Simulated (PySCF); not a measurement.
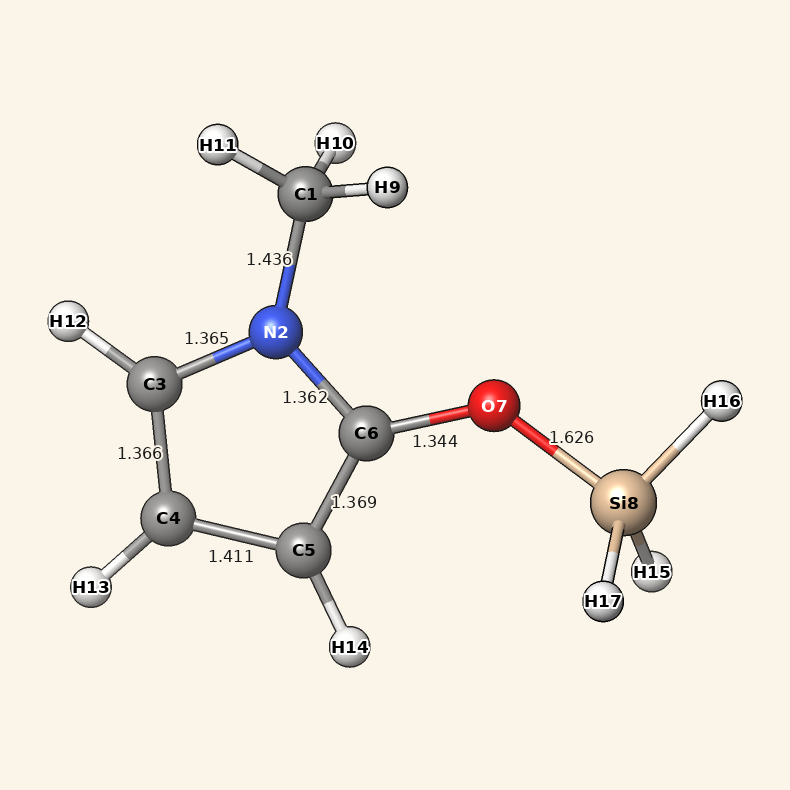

Bond lengths are marked in Å; every bond is drawn as one stick. The geometry was computed by an optimisation with GFN2-xTB. No frequency run is at hand to confirm it as a minimum.

### Which of the marked bonds are single, double, triple or aromatic?

C1–N2 single; N2–C3 aromatic; N2–C6 aromatic; C3–C4 aromatic; C4–C5 aromatic; C5–C6 aromatic; C6–O7 single; O7–Si8 single.

### Write the SMILES.

Cn1cccc1O[SiH3]

The TDDFT wB97X-D/def2-SVPD run behind this (17 atoms in its input) needed 59 s (wall time) on one thread of Arm Neoverse V2, with a peak memory of 1.1 GiB. The host was shared, so the time is rough.
